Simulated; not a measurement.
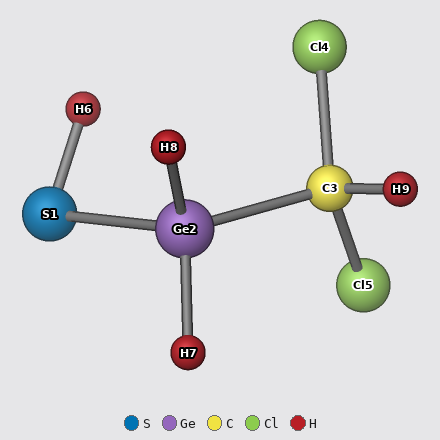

The system is CH4Cl2GeS, SMILES [SH][GeH2][CH](Cl)Cl; the picture shows the reference structure. 
- First axis: bond length S1–Ge2. Second axis: dihedral H6–S1–Ge2–C3.
- Nothing is relaxed (all other coordinates rigid).
- The scan uses a 9 × 9 grid.
- Points are written as (first, second).
- All energies are given in kJ/mol relative to the lowest grid point.
- The reference is spin-restricted, which grows unreliable where a bond is stretched far.
- Level of theory: RKS PBE0-D4/def2-SVP.

Its coordinates:

```xyz
9

S    -0.9499   -0.2254   -2.0943
Ge    0.2143   -0.9094   -0.3432
C     0.4486    0.6403    0.8747
Cl   -1.1657    1.2245    1.3674
Cl    1.4050    1.9142    0.0979
H    -1.9051    0.3356   -1.3174
H     1.5817   -1.3777   -0.8581
H    -0.5112   -2.0058    0.4578
H     0.9709    0.3574    1.7983
```

Range: bond length S1–Ge2 from 1.813 to 3.317 Å; dihedral H6–S1–Ge2–C3 from −180 to 140°.

Predict the map.

The lowest grid point is at (2.189 Å, −60°). The highest grid point, (3.317 Å, −180°), lies 256 kJ/mol above the lowest. Round the minimum the two coordinates are nearly uncoupled.

| dihedral H6–S1–Ge2–C3 ↓, bond length S1–Ge2 → | 1.813 | 2.001 | 2.189 | 2.377 | 2.565 | 2.753 | 2.941 | 3.129 | 3.317 |
| --- | --- | --- | --- | --- | --- | --- | --- | --- | --- |
| 140 | 229 | 55 | 8 | 21 | 62 | 112 | 163 | 212 | 256 |
| 100 | 224 | 51 | 5 | 19 | 60 | 111 | 162 | 211 | 256 |
| 60 | 218 | 48 | 3 | 18 | 60 | 110 | 161 | 210 | 255 |
| 20 | 227 | 52 | 5 | 19 | 59 | 109 | 160 | 209 | 253 |
| −20 | 222 | 49 | 3 | 17 | 58 | 108 | 159 | 208 | 253 |
| −60 | 212 | 44 | 0 | 16 | 58 | 109 | 160 | 209 | 254 |
| −100 | 224 | 51 | 5 | 19 | 60 | 111 | 162 | 211 | 255 |
| −140 | 233 | 58 | 10 | 23 | 63 | 113 | 164 | 212 | 256 |
| −180 | 230 | 57 | 10 | 23 | 63 | 113 | 164 | 212 | 256 |

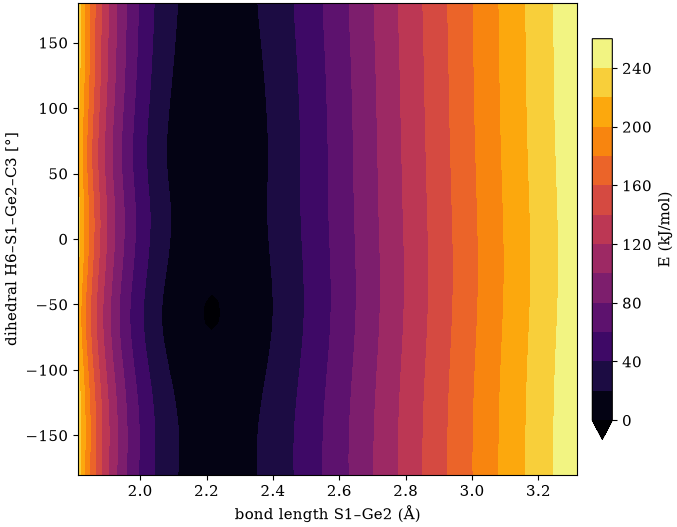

The picture shows filled contours. Between grid points the surface is interpolated.

The whole map (81 points run) took 9.2 min on 1 thread of Intel(R) Xeon(R) Platinum 8488C (Sapphire Rapids), on a shared host.
